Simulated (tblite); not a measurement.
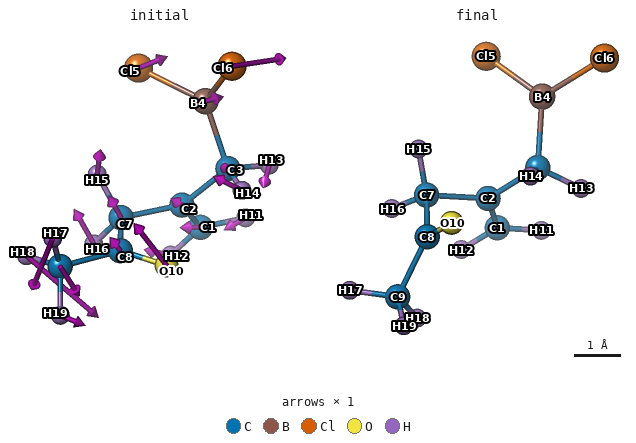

The structure of C$_{6}$H$_{9}$BCl$_{2}$O before (left) and after (right) a relaxation, at one scale. The purple arrows give the displacements, at their true length.

The picture is a ball-and-stick view, seen from a free direction.

The calculation used GFN2-xTB geometry optimisation, gas phase in tblite 0.8.0. 

Q: Summarise the run.

A: The atom that moves furthest after the best rigid fit is H18 (2.22 Å). By element the largest moves are H 2.22 Å, Cl 1.76 Å, O 1.39 Å, C 0.98 Å, B 0.49 Å. Some distances before and after: B4–Cl6 1.861 → 1.719 Å, B4–Cl5 1.823 → 1.718 Å, C2–C7 1.464 → 1.509 Å, C9–H18 1.128 → 1.088 Å. Among the angles between lasting bonds that change: C3–C2–C7 124.3° → 115.2°, C1–C2–C3 115.2° → 122.9°, C2–C7–C8 113.3° → 107.3°. Among other motions, groups turn about C7–C8 by about 75°, C8–C9 by about 45°, C3–B4 by about 35°. After 285 geometry steps the energy has fallen by 17.3 kcal/mol.

The GFN2-xTB geometry optimisation behind this (19 atoms in its input) took 2.9 s of wall time on one thread of Arm Neoverse V1, with a peak memory of 0.18 GiB. The host was shared with other jobs.
